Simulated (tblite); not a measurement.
# C5H16O2Si3: the cost of one run

Programs: PySCF 2.14.0 with density-fitted response routines of our own, and tblite 0.8.0. All values are computed, except where a source is named. Atoms count from 0 throughout.

### Step 1. The molecule as given

26 atoms, charge 0, multiplicity 1; geometry from: MMFF94s geometry.

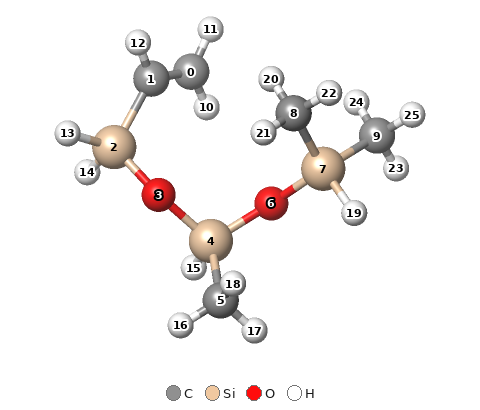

The starting geometry (carbon grey, silicon light orange, oxygen red, hydrogen white), atoms numbered.

### Step 2. GFN2-xTB relaxation, conformer 1

Job settings and geometry (Å):

```
{"job": {"xc": "GFN2-xTB", "basis": "xTB", "kind": "relax"}, "charge": 0, "multiplicity": 1}
C      2.555800     1.129800    -0.896100
C      2.230900     0.165100    -1.772800
Si     1.968300    -1.614400    -1.369600
O      0.593800    -1.861700    -0.484200
Si     0.060100    -1.678300     1.086800
C     -1.384900    -2.779500     1.460700
O     -0.265100    -0.072200     1.353000
Si    -1.382200     1.091300     0.973000
C     -1.651100     1.240600    -0.863600
C     -0.941400     2.737700     1.698900
H      2.664000     0.946800     0.167900
H      2.685600     2.150800    -1.235500
H      2.119800     0.396300    -2.806100
H      1.833100    -2.354600    -2.651200
H      3.129800    -2.147200    -0.648300
H      1.168100    -2.058200     1.995000
H     -1.115100    -3.827900     1.323900
H     -1.706900    -2.658100     2.500200
H     -2.232400    -2.553300     0.819600
H     -2.669400     0.664900     1.581100
H     -0.745400     1.576500    -1.365100
H     -1.961800     0.290700    -1.300100
H     -2.433100     1.984200    -1.069600
H     -0.836200     2.664300     2.780500
H      0.011400     3.105200     1.286700
H     -1.716800     3.484000     1.483300
```

Run with:

```console
$ OMP_NUM_THREADS=1 python ens_run.py task.json out
```

This one command runs the whole study; its stages follow in the order run.

Q: Estimate the wall time of this first job on 1 thread of Arm Neoverse V1, shared host.

About 3.9 s.
